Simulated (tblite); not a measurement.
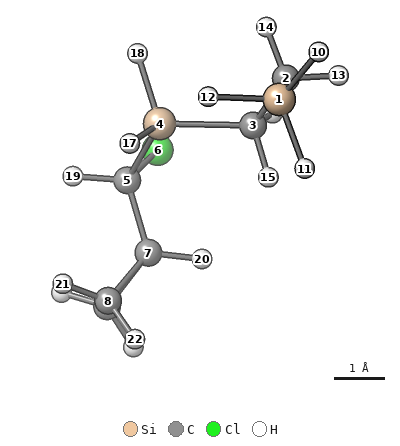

**Figure 1.** The input geometry (ball-and-stick view, seen at a tilt; atoms are numbered from 1 in the order of the input). Bond lengths as drawn: C–C 1.50 to 1.52 Å, C–Cl 1.79 Å, C–H 1.08 to 1.11 Å, C–Si 1.87 to 1.88 Å and H–Si 1.47 to 1.49 Å.

**Run report: C6H15ClSi2, geometry relaxation (part 1 of 4)**

The run: geometry relaxation of C6H15ClSi2. Method and program: GFN2-xTB geometry optimisation, gas phase (tblite 0.8.0).

It belongs to a series of runs on one base structure; here: H on C replaced by cPr.

## Output
```
step      E/eV     max force
  0    -774.58077    1.868
  1    -774.65581    0.777
  2    -774.67627    0.275
  3    -774.68452    0.271
  4    -774.69276    0.220
  5    -774.69769    0.149
  6    -774.70075    0.129
  7    -774.70295    0.109
  8    -774.70506    0.132
  9    -774.70713    0.123
 10    -774.70901    0.091
 11    -774.71058    0.089
 12    -774.71192    0.085
 13    -774.71300    0.061
 14    -774.71377    0.054
 15    -774.71431    0.053
 16    -774.71479    0.067
 17    -774.71533    0.057
 18    -774.71594    0.063
 19    -774.71655    0.058
 20    -774.71708    0.050
 21    -774.71753    0.040
 22    -774.71795    0.041
 23    -774.71833    0.042
 24    -774.71869    0.042
 25    -774.71905    0.039
 26    -774.71940    0.040
 27    -774.71971    0.040
 28    -774.71993    0.028
 29    -774.72009    0.025
 30    -774.72023    0.029
 31    -774.72036    0.023
 32    -774.72046    0.024
 33    -774.72057    0.024
 34    -774.72069    0.034
 35    -774.72084    0.036
 36    -774.72098    0.028
 37    -774.72110    0.024
 38    -774.72120    0.023
 39    -774.72130    0.031
 40    -774.72140    0.026
 41    -774.72150    0.021
 42    -774.72157    0.022
 43    -774.72164    0.019
 44    -774.72170    0.017
 45    -774.72175    0.016
 46    -774.72178    0.016
 47    -774.72182    0.015
 48    -774.72186    0.014
 49    -774.72191    0.014
 50    -774.72194    0.014
 51    -774.72197    0.014
 52    -774.72200    0.012
 53    -774.72204    0.016
 54    -774.72208    0.017
 55    -774.72212    0.013
 56    -774.72215    0.013
 57    -774.72218    0.013
 58    -774.72222    0.015
 59    -774.72226    0.013
 60    -774.72229    0.012
 61    -774.72231    0.008
```

## Trajectory as extended XYZ (Å, eV, eV/Å), 34 of the 62 frames kept, from step=0 to step=61
```
24
Properties=species:S:1:pos:R:3:forces:R:3 step=0 energy=-774.58077
Si    3.4700   -1.2374   -0.5968   -0.3510  -0.7930  -0.0770
C     2.8975    0.5053   -0.1631    0.1700   0.0460   0.6020
C     1.4036    0.7954   -0.1950   -0.3360   0.5330  -0.3610
Si    0.3375    0.1410    1.2090    1.4150  -0.9890   0.7140
C    -1.4536    0.6659    1.0881   -0.8560   0.0030  -0.4250
Cl   -1.5138    2.4505    1.2653    0.0190   0.1730   0.1310
C    -2.1503    0.3286   -0.2150   -0.1780  -0.2470   0.6370
C    -2.8113   -1.0126   -0.3904   -0.0450  -0.0310  -0.2320
C    -3.6523    0.2174   -0.2534   -0.0210   0.1380   0.1250
H     4.9398   -1.2944   -0.6309   -0.1400   0.0580  -0.0110
H     2.9202   -1.6111   -1.9297    0.1830   0.1000   0.3290
H     2.9658   -2.2087    0.4143    0.1670   0.2790  -0.2950
H     3.3873    1.1735   -0.8598    0.1430   0.2960  -0.2200
H     3.3114    0.7580    0.8303   -0.2670  -0.0120  -0.2900
H     0.9660    0.4558   -1.1442    0.2390   0.0510   0.0670
H     1.2703    1.8904   -0.1785    0.0670  -0.1530  -0.1340
H     0.4114   -1.3482    1.1999   -0.2060   0.2950  -0.0120
H     0.9299    0.5648    2.5101   -0.3110   0.0200  -0.3040
H    -2.0055    0.2592    1.9381   -0.1210   0.0770  -0.1020
H    -1.6671    0.7702   -1.0742   -0.0040  -0.0270  -0.0830
H    -2.8236   -1.7169    0.4328    0.1570   0.1260  -0.1070
H    -2.7628   -1.4803   -1.3714    0.0630   0.0620   0.2750
H    -4.1585    0.6038   -1.1240   -0.0430  -0.0250  -0.0380
H    -4.2236    0.3497    0.6634    0.2540   0.0190  -0.1880
24
Properties=species:S:1:pos:R:3:forces:R:3 step=2 energy=-774.67627
Si    3.4602   -1.2574   -0.5986   -0.0660  -0.0020   0.0030
C     2.9008    0.5066   -0.1547    0.0000  -0.0100  -0.1580
C     1.3975    0.8071   -0.2017    0.0650  -0.0120   0.0400
Si    0.3721    0.1155    1.2265    0.1290  -0.1090   0.0000
C    -1.4672    0.6640    1.0804    0.2500  -0.0970   0.0590
Cl   -1.5132    2.4554    1.2695    0.0250   0.0080   0.0800
C    -2.1552    0.3235   -0.2052   -0.0150   0.0060  -0.0160
C    -2.8139   -1.0124   -0.3930   -0.0700   0.0310  -0.0080
C    -3.6528    0.2206   -0.2529   -0.0300   0.0120  -0.0520
H     4.9339   -1.2927   -0.6313   -0.1800   0.0220  -0.0080
H     2.9254   -1.6085   -1.9204    0.0430  -0.0020   0.0500
H     2.9703   -2.2017    0.4064    0.0110  -0.0190  -0.0150
H     3.3908    1.1802   -0.8638    0.0450   0.0330   0.0170
H     3.3043    0.7592    0.8263   -0.0990   0.0610   0.0510
H     0.9733    0.4570   -1.1444    0.1180   0.0160  -0.0760
H     1.2716    1.8899   -0.1833   -0.0160   0.1500  -0.1050
H     0.4050   -1.3432    1.1996   -0.1150  -0.2030   0.0010
H     0.9211    0.5666    2.5036   -0.0860   0.1040   0.0950
H    -2.0110    0.2617    1.9354   -0.1500   0.0580  -0.0470
H    -1.6698    0.7669   -1.0723   -0.0850  -0.1070   0.0890
H    -2.8184   -1.7129    0.4290    0.1000   0.0310  -0.0100
H    -2.7602   -1.4794   -1.3654    0.0670  -0.0090   0.0410
H    -4.1595    0.6031   -1.1246   -0.0320   0.0010  -0.0370
H    -4.2167    0.3505    0.6596    0.0890   0.0370   0.0080
24
Properties=species:S:1:pos:R:3:forces:R:3 step=4 energy=-774.69276
Si    3.4535   -1.2617   -0.5986   -0.0160   0.1770   0.0430
C     2.9021    0.5071   -0.1603    0.0090   0.0610   0.0030
C     1.3997    0.8107   -0.2023    0.0510   0.0110  -0.0420
Si    0.3887    0.1022    1.2309   -0.1380   0.0630  -0.1010
C    -1.4570    0.6577    1.0820    0.0670  -0.0230   0.0480
Cl   -1.5110    2.4562    1.2758    0.0720  -0.1070   0.0490
C    -2.1569    0.3223   -0.2023    0.0610   0.0090   0.0470
C    -2.8185   -1.0106   -0.3932    0.0220  -0.0090   0.0100
C    -3.6543    0.2222   -0.2558    0.0070   0.0090   0.0130
H     4.9212   -1.2908   -0.6319   -0.0650   0.0100  -0.0060
H     2.9291   -1.6083   -1.9158   -0.0330  -0.0470  -0.0910
H     2.9718   -2.2018    0.4040   -0.0480  -0.1000   0.0760
H     3.3949    1.1843   -0.8641    0.0470   0.0030   0.0080
H     3.2957    0.7630    0.8270   -0.0580   0.0150  -0.0330
H     0.9828    0.4586   -1.1489    0.0630   0.0220  -0.0310
H     1.2711    1.8977   -0.1912   -0.0090  -0.0030  -0.0530
H     0.3958   -1.3554    1.1996   -0.0660  -0.2100   0.0070
H     0.9133    0.5738    2.5083   -0.0330   0.0730   0.1180
H    -2.0213    0.2662    1.9312   -0.0230   0.0330  -0.0480
H    -1.6752    0.7597   -1.0674    0.0170  -0.0190  -0.0550
H    -2.8108   -1.7097    0.4275    0.0420  -0.0100   0.0480
H    -2.7552   -1.4800   -1.3619    0.0450  -0.0190  -0.0250
H    -4.1620    0.6031   -1.1273   -0.0220   0.0180  -0.0300
H    -4.2095    0.3532    0.6594    0.0050   0.0430   0.0440
24
Properties=species:S:1:pos:R:3:forces:R:3 step=6 energy=-774.70075
Si    3.4474   -1.2566   -0.5963   -0.0660   0.0240   0.0200
C     2.9031    0.5114   -0.1631   -0.0100   0.0760   0.0450
C     1.4029    0.8139   -0.2052   -0.0340   0.0100  -0.0340
Si    0.3925    0.0960    1.2294   -0.0720  -0.0110  -0.0120
C    -1.4493    0.6532    1.0846   -0.1050   0.0230  -0.0320
Cl   -1.5052    2.4509    1.2824    0.0960  -0.0790   0.0360
C    -2.1550    0.3217   -0.1990    0.0330  -0.0050  -0.0310
C    -2.8195   -1.0100   -0.3925    0.0700  -0.0200   0.0180
C    -3.6542    0.2238   -0.2566    0.0400   0.0080   0.0360
H     4.9108   -1.2891   -0.6326    0.0170   0.0120  -0.0010
H     2.9297   -1.6105   -1.9174   -0.0320  -0.0250  -0.0410
H     2.9703   -2.2064    0.4060   -0.0330  -0.0270   0.0210
H     3.4002    1.1871   -0.8640    0.0490   0.0180  -0.0060
H     3.2878    0.7664    0.8261    0.0050   0.0260   0.0090
H     0.9919    0.4607   -1.1534    0.0200   0.0090  -0.0370
H     1.2703    1.9018   -0.1988   -0.0090  -0.0450  -0.0190
H     0.3867   -1.3722    1.2000   -0.0360  -0.0030   0.0090
H     0.9061    0.5814    2.5160   -0.0610  -0.0030  -0.0270
H    -2.0283    0.2702    1.9266    0.0290  -0.0240   0.0110
H    -1.6772    0.7545   -1.0674    0.0570   0.0100  -0.0630
H    -2.8040   -1.7083    0.4291    0.0030  -0.0100   0.0420
H    -2.7496   -1.4812   -1.3610    0.0250   0.0020   0.0010
H    -4.1641    0.6040   -1.1298    0.0270   0.0020   0.0380
H    -4.2051    0.3573    0.6616   -0.0130   0.0320   0.0160
24
Properties=species:S:1:pos:R:3:forces:R:3 step=7 energy=-774.70295
Si    3.4441   -1.2540   -0.5951   -0.0580  -0.0440  -0.0020
C     2.9031    0.5146   -0.1630   -0.0120   0.0410   0.0260
C     1.4031    0.8147   -0.2068   -0.0530  -0.0060  -0.0100
Si    0.3908    0.0946    1.2283   -0.0200  -0.0400   0.0100
C    -1.4495    0.6525    1.0848   -0.0860   0.0070  -0.0440
Cl   -1.5010    2.4472    1.2851    0.0910  -0.0300   0.0330
C    -2.1535    0.3215   -0.1991    0.0060   0.0000  -0.0590
C    -2.8179   -1.0103   -0.3918    0.0540  -0.0080   0.0190
C    -3.6532    0.2244   -0.2559    0.0410  -0.0050   0.0250
H     4.9084   -1.2883   -0.6328    0.0030   0.0140   0.0020
H     2.9289   -1.6119   -1.9192   -0.0210  -0.0060   0.0070
H     2.9690   -2.2087    0.4074   -0.0220   0.0120  -0.0110
H     3.4029    1.1883   -0.8640    0.0360   0.0240   0.0000
H     3.2858    0.7680    0.8262    0.0200   0.0400   0.0360
H     0.9949    0.4615   -1.1557    0.0070   0.0000  -0.0440
H     1.2698    1.9018   -0.2014   -0.0200  -0.0220  -0.0100
H     0.3833   -1.3773    1.2004   -0.0290   0.0640   0.0080
H     0.9027    0.5836    2.5177   -0.0730  -0.0260  -0.0760
H    -2.0294    0.2707    1.9256    0.0190  -0.0430   0.0280
H    -1.6762    0.7533   -1.0691    0.0530   0.0070  -0.0400
H    -2.8021   -1.7083    0.4308    0.0020  -0.0020   0.0260
H    -2.7474   -1.4816   -1.3608    0.0180   0.0080   0.0210
H    -4.1640    0.6043   -1.1295    0.0400  -0.0080   0.0550
H    -4.2043    0.3593    0.6627    0.0020   0.0240  -0.0030
24
Properties=species:S:1:pos:R:3:forces:R:3 step=9 energy=-774.70713
Si    3.4355   -1.2514   -0.5930    0.0070  -0.0660  -0.0230
C     2.9025    0.5219   -0.1616    0.0010  -0.0470  -0.0050
C     1.4008    0.8156   -0.2100   -0.0200  -0.0240   0.0100
Si    0.3862    0.0901    1.2257    0.0260  -0.0230  -0.0210
C    -1.4530    0.6508    1.0830    0.0370  -0.0440  -0.0090
Cl   -1.4877    2.4392    1.2923    0.0630   0.0580   0.0240
C    -2.1502    0.3216   -0.2026   -0.0110   0.0210  -0.0360
C    -2.8122   -1.0113   -0.3892   -0.0070   0.0110   0.0130
C    -3.6491    0.2248   -0.2534    0.0120  -0.0280  -0.0090
H     4.9030   -1.2859   -0.6330   -0.0490   0.0130   0.0070
H     2.9260   -1.6147   -1.9216   -0.0140   0.0190   0.0670
H     2.9648   -2.2121    0.4092   -0.0180   0.0520  -0.0400
H     3.4097    1.1917   -0.8636   -0.0200   0.0100   0.0350
H     3.2832    0.7737    0.8285    0.0160   0.0440   0.0340
H     1.0009    0.4629   -1.1627   -0.0120  -0.0130  -0.0280
H     1.2672    1.9012   -0.2068   -0.0500   0.0210   0.0090
H     0.3751   -1.3832    1.2016   -0.0160   0.0920   0.0030
H     0.8917    0.5859    2.5164   -0.0660  -0.0420  -0.0950
H    -2.0308    0.2689    1.9251   -0.0050  -0.0530   0.0050
H    -1.6713    0.7514   -1.0745    0.0290  -0.0040   0.0090
H    -2.7981   -1.7082    0.4353    0.0170   0.0170  -0.0020
H    -2.7422   -1.4818   -1.3591    0.0030   0.0000   0.0410
H    -4.1614    0.6043   -1.1258    0.0300  -0.0180   0.0300
H    -4.2021    0.3644    0.6645    0.0460   0.0050  -0.0200
24
Properties=species:S:1:pos:R:3:forces:R:3 step=11 energy=-774.71058
Si    3.4286   -1.2523   -0.5924    0.0380   0.0260   0.0030
C     2.9021    0.5255   -0.1597   -0.0020  -0.0510   0.0070
C     1.3978    0.8152   -0.2131    0.0380  -0.0050  -0.0200
Si    0.3834    0.0853    1.2212    0.0080   0.0390  -0.0800
C    -1.4540    0.6467    1.0810    0.0800  -0.0130   0.0280
Cl   -1.4714    2.4354    1.3003    0.0330   0.0360   0.0100
C    -2.1474    0.3231   -0.2069    0.0110   0.0130   0.0380
C    -2.8075   -1.0116   -0.3862   -0.0210   0.0170   0.0030
C    -3.6447    0.2236   -0.2517   -0.0040  -0.0030  -0.0230
H     4.8953   -1.2831   -0.6327   -0.0280   0.0020   0.0060
H     2.9221   -1.6161   -1.9198   -0.0320   0.0160   0.0380
H     2.9596   -2.2119    0.4085   -0.0330   0.0300  -0.0140
H     3.4140    1.1951   -0.8606   -0.0620  -0.0200   0.0500
H     3.2816    0.7813    0.8320   -0.0150   0.0060  -0.0170
H     1.0053    0.4634   -1.1703   -0.0140  -0.0140   0.0120
H     1.2613    1.9012   -0.2108   -0.0500  -0.0020   0.0200
H     0.3667   -1.3830    1.2028    0.0000   0.0040  -0.0080
H     0.8777    0.5852    2.5093   -0.0180  -0.0210  -0.0240
H    -2.0320    0.2638    1.9243    0.0030  -0.0300  -0.0460
H    -1.6648    0.7496   -1.0789    0.0040  -0.0060   0.0320
H    -2.7933   -1.7069    0.4395    0.0310   0.0180   0.0010
H    -2.7374   -1.4823   -1.3550   -0.0080  -0.0230   0.0160
H    -4.1574    0.6032   -1.1212   -0.0120  -0.0120  -0.0430
H    -4.1971    0.3693    0.6651    0.0530  -0.0070   0.0080
24
Properties=species:S:1:pos:R:3:forces:R:3 step=13 energy=-774.71300
Si    3.4259   -1.2519   -0.5917    0.0020   0.0510   0.0250
C     2.9014    0.5249   -0.1577   -0.0200   0.0140   0.0180
C     1.3978    0.8148   -0.2166    0.0140   0.0100  -0.0280
Si    0.3828    0.0839    1.2134    0.0040   0.0170  -0.0390
C    -1.4506    0.6437    1.0809    0.0030   0.0480   0.0000
Cl   -1.4580    2.4352    1.3065    0.0120  -0.0220   0.0040
C    -2.1448    0.3248   -0.2075    0.0120  -0.0100   0.0340
C    -2.8053   -1.0110   -0.3839    0.0130   0.0070  -0.0010
C    -3.6419    0.2230   -0.2519    0.0070   0.0340  -0.0120
H     4.8888   -1.2810   -0.6320    0.0400  -0.0050   0.0040
H     2.9171   -1.6157   -1.9158   -0.0430   0.0100  -0.0030
H     2.9537   -2.2093    0.4069   -0.0400   0.0040   0.0150
H     3.4128    1.1963   -0.8555   -0.0360  -0.0120   0.0060
H     3.2796    0.7868    0.8334   -0.0280  -0.0290  -0.0140
H     1.0073    0.4626   -1.1747   -0.0040  -0.0110   0.0120
H     1.2540    1.9007   -0.2121   -0.0150  -0.0260   0.0100
H     0.3612   -1.3820    1.2029    0.0120  -0.0460  -0.0220
H     0.8668    0.5831    2.5023    0.0220  -0.0010   0.0230
H    -2.0323    0.2581    1.9208    0.0270  -0.0030  -0.0410
H    -1.6600    0.7480   -1.0796   -0.0010   0.0010   0.0270
H    -2.7880   -1.7048    0.4424    0.0240   0.0110   0.0160
H    -2.7348   -1.4841   -1.3509   -0.0080  -0.0260  -0.0050
H    -4.1554    0.6014   -1.1209   -0.0220  -0.0090  -0.0560
H    -4.1900    0.3722    0.6660    0.0250  -0.0060   0.0240
24
Properties=species:S:1:pos:R:3:forces:R:3 step=15 energy=-774.71431
Si    3.4248   -1.2494   -0.5900   -0.0080  -0.0020   0.0090
C     2.8998    0.5251   -0.1560   -0.0170   0.0290  -0.0020
C     1.3982    0.8148   -0.2196   -0.0360  -0.0030   0.0030
Si    0.3831    0.0837    1.2074    0.0060  -0.0370   0.0380
C    -1.4481    0.6446    1.0807   -0.0190   0.0230  -0.0230
Cl   -1.4502    2.4343    1.3099   -0.0010  -0.0120   0.0040
C    -2.1429    0.3254   -0.2064   -0.0050   0.0000  -0.0190
C    -2.8035   -1.0103   -0.3828    0.0160   0.0030   0.0020
C    -3.6402    0.2246   -0.2529    0.0110   0.0130  -0.0030
H     4.8877   -1.2802   -0.6314    0.0360  -0.0050   0.0050
H     2.9119   -1.6146   -1.9132   -0.0310   0.0180   0.0070
H     2.9481   -2.2072    0.4067   -0.0290   0.0110   0.0130
H     3.4099    1.1964   -0.8525    0.0010   0.0160  -0.0280
H     3.2769    0.7880    0.8339   -0.0230  -0.0240   0.0240
H     1.0080    0.4614   -1.1766    0.0000  -0.0100  -0.0140
H     1.2491    1.8994   -0.2121    0.0050  -0.0040  -0.0070
H     0.3592   -1.3836    1.2015    0.0160  -0.0210  -0.0290
H     0.8625    0.5816    2.4995    0.0290  -0.0050   0.0080
H    -2.0308    0.2547    1.9167    0.0250   0.0070   0.0010
H    -1.6575    0.7473   -1.0780    0.0090   0.0120   0.0000
H    -2.7837   -1.7028    0.4448    0.0110   0.0130   0.0150
H    -2.7339   -1.4866   -1.3487   -0.0020  -0.0090   0.0050
H    -4.1554    0.5998   -1.1238    0.0010  -0.0140  -0.0090
H    -4.1845    0.3733    0.6677    0.0070   0.0020   0.0000
24
Properties=species:S:1:pos:R:3:forces:R:3 step=17 energy=-774.71533
Si    3.4236   -1.2471   -0.5881    0.0090  -0.0250  -0.0080
C     2.8974    0.5275   -0.1550    0.0020  -0.0050  -0.0200
C     1.3960    0.8144   -0.2217   -0.0300  -0.0180   0.0210
Si    0.3831    0.0809    1.2054   -0.0030  -0.0360   0.0440
C    -1.4471    0.6467    1.0790    0.0180  -0.0370  -0.0080
Cl   -1.4443    2.4327    1.3130   -0.0110   0.0220   0.0020
C    -2.1414    0.3263   -0.2071   -0.0030   0.0200  -0.0370
C    -2.8010   -1.0096   -0.3817   -0.0020   0.0060   0.0040
C    -3.6383    0.2266   -0.2539    0.0040  -0.0300  -0.0010
H     4.8891   -1.2800   -0.6305   -0.0200  -0.0050   0.0070
H     2.9053   -1.6123   -1.9108   -0.0130   0.0240   0.0260
H     2.9414   -2.2049    0.4078   -0.0120   0.0240   0.0030
H     3.4078    1.1977   -0.8522    0.0060   0.0240  -0.0130
H     3.2728    0.7871    0.8361   -0.0200  -0.0020   0.0230
H     1.0085    0.4596   -1.1791   -0.0050  -0.0060  -0.0150
H     1.2456    1.8982   -0.2129   -0.0030   0.0130  -0.0140
H     0.3588   -1.3870    1.1980    0.0150  -0.0050  -0.0270
H     0.8615    0.5801    2.4984    0.0280  -0.0140  -0.0040
H    -2.0278    0.2528    1.9136    0.0050   0.0120   0.0260
H    -1.6549    0.7477   -1.0771    0.0170   0.0200  -0.0340
H    -2.7795   -1.7002    0.4478    0.0030   0.0170   0.0070
H    -2.7333   -1.4892   -1.3466    0.0040   0.0040   0.0170
H    -4.1553    0.5974   -1.1267    0.0150  -0.0140   0.0260
H    -4.1797    0.3744    0.6689   -0.0030   0.0110  -0.0240
24
Properties=species:S:1:pos:R:3:forces:R:3 step=18 energy=-774.71594
Si    3.4229   -1.2462   -0.5869    0.0120  -0.0170  -0.0100
C     2.8958    0.5290   -0.1547    0.0100  -0.0230  -0.0200
C     1.3937    0.8137   -0.2227   -0.0060  -0.0190   0.0170
Si    0.3831    0.0781    1.2053   -0.0050  -0.0160   0.0210
C    -1.4461    0.6472    1.0776    0.0320  -0.0540   0.0060
Cl   -1.4406    2.4320    1.3151   -0.0140   0.0280  -0.0020
C    -2.1405    0.3273   -0.2085    0.0110   0.0240  -0.0310
C    -2.7993   -1.0091   -0.3808   -0.0050   0.0020   0.0030
C    -3.6369    0.2273   -0.2546   -0.0020  -0.0390   0.0010
H     4.8897   -1.2800   -0.6297   -0.0470  -0.0060   0.0080
H     2.9006   -1.6102   -1.9085   -0.0040   0.0220   0.0250
H     2.9366   -2.2028    0.4087   -0.0020   0.0260   0.0010
H     3.4065    1.1993   -0.8525   -0.0010   0.0190   0.0090
H     3.2694    0.7864    0.8381   -0.0200   0.0090   0.0030
H     1.0087    0.4584   -1.1812   -0.0100  -0.0010  -0.0020
H     1.2432    1.8976   -0.2138   -0.0100   0.0080  -0.0140
H     0.3589   -1.3896    1.1950    0.0130  -0.0070  -0.0220
H     0.8616    0.5788    2.4975    0.0290  -0.0190  -0.0020
H    -2.0257    0.2518    1.9122   -0.0070   0.0140   0.0290
H    -1.6526    0.7486   -1.0775    0.0140   0.0200  -0.0450
H    -2.7765   -1.6980    0.4502    0.0020   0.0180   0.0040
H    -2.7328   -1.4909   -1.3447    0.0060   0.0070   0.0160
H    -4.1549    0.5955   -1.1279    0.0150  -0.0110   0.0320
H    -4.1766    0.3755    0.6691   -0.0100   0.0150  -0.0290
```

Run time: the GFN2-xTB geometry optimisation behind this (24 atoms in its input) needed 0.63 s (wall time) on one thread of Arm Neoverse V2, with a peak memory of 0.18 GiB. The host was shared with other jobs, which can slow a run.
